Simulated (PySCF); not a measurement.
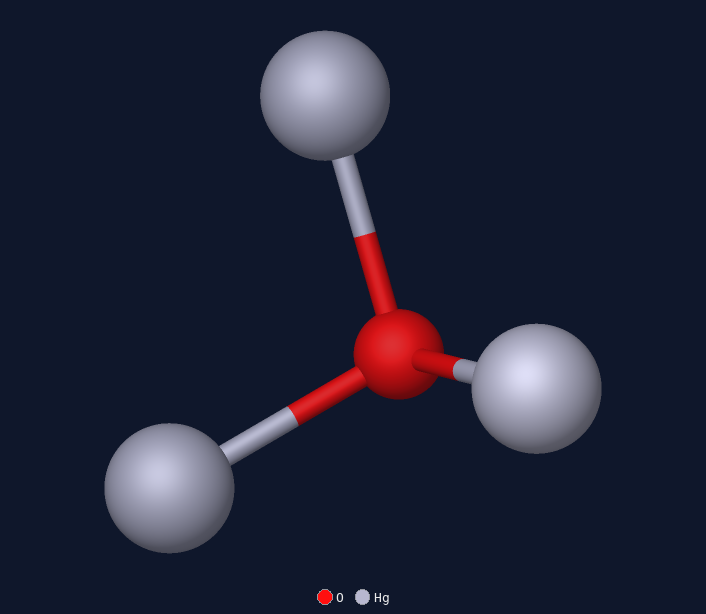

Every bond is drawn as one stick, whatever its order.

The species has charge +1 and is a spin quartet.

What does the picture show?

It has 4 atoms: 3 mercury and 1 oxygen (Hg₃O⁺). The point group is C3v. It is an open-shell species. Coordination: 1 O trigonal pyramidal.

The parts below concern this one geometry. Atoms keep their numbers from picture to picture. The computed structure is the end point of a PBE0/def2-SVP with core potentials optimisation.

Shape

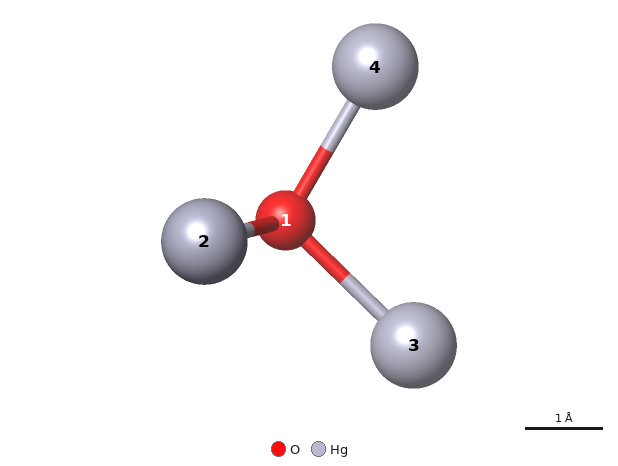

The atoms are numbered.

Which atoms are bonded, and how long are the bonds?

| bond | length (Å) |
| --- | --- |
| O1–Hg2 | 2.329 |
| O1–Hg3 | 2.329 |
| O1–Hg4 | 2.329 |

Vibrations

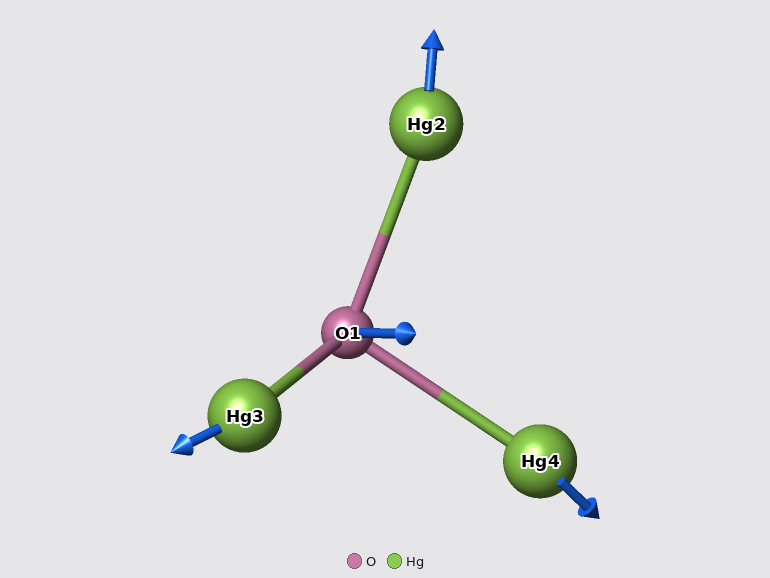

The arrows show one normal mode. Harmonic vibrations computed with UKS-based PBE0, O def2-SVP, Hg def2-SVP with ECP60; scalar-relativistic core potentials; density fitting (PySCF 2.14.0) at a stationary point of the same level.

**Estimate its harmonic wavenumber.**

52 cm⁻¹, symmetry a1 in C3v, infrared intensity 0.1 km/mol; it is mode 3 of 6 counted from the lowest.

Spin distribution

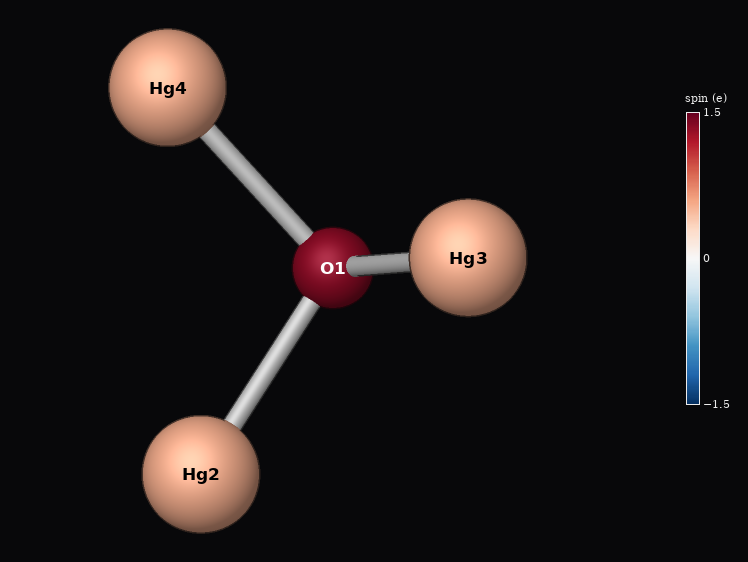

Atoms are coloured by their Mulliken spin populations. Properties computed with UKS-based PBE0, O def2-SVP, Hg def2-SVP with ECP60; scalar-relativistic core potentials; density fitting (PySCF 2.14.0).

Give the Mulliken spin populations atom by atom.

```json
{"atom": "O1", "value (e)": "1.35"}
{"atom": "Hg2", "value (e)": "0.55"}
{"atom": "Hg3", "value (e)": "0.55"}
{"atom": "Hg4", "value (e)": "0.55"}
```

Charges

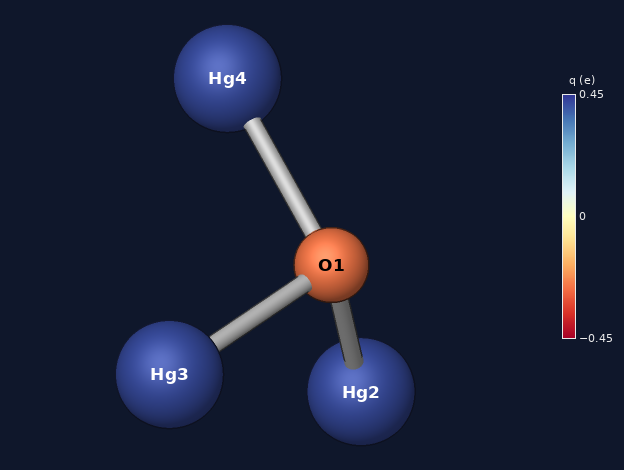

Atoms are coloured by their atomic polar tensor charges. Properties computed with UKS-based PBE0, O def2-SVP, Hg def2-SVP with ECP60; scalar-relativistic core potentials; density fitting (PySCF 2.14.0).

Give the atomic polar tensor charges atom by atom.

| atom | value (e) |
| --- | --- |
| O1 | −0.25 |
| Hg2 | 0.42 |
| Hg3 | 0.42 |
| Hg4 | 0.42 |

Mulliken values depend strongly on the basis set. Its softest mode lies under 30 cm⁻¹, so another, bent or twisted shape can't be ruled out. The spin state was imposed, and no run here compares it with a lower spin, which may lie lower.

Time and hardware: the PySCF run behind this (4 atoms in its input) took 54 s of wall time on 8 threads (processor not recorded).
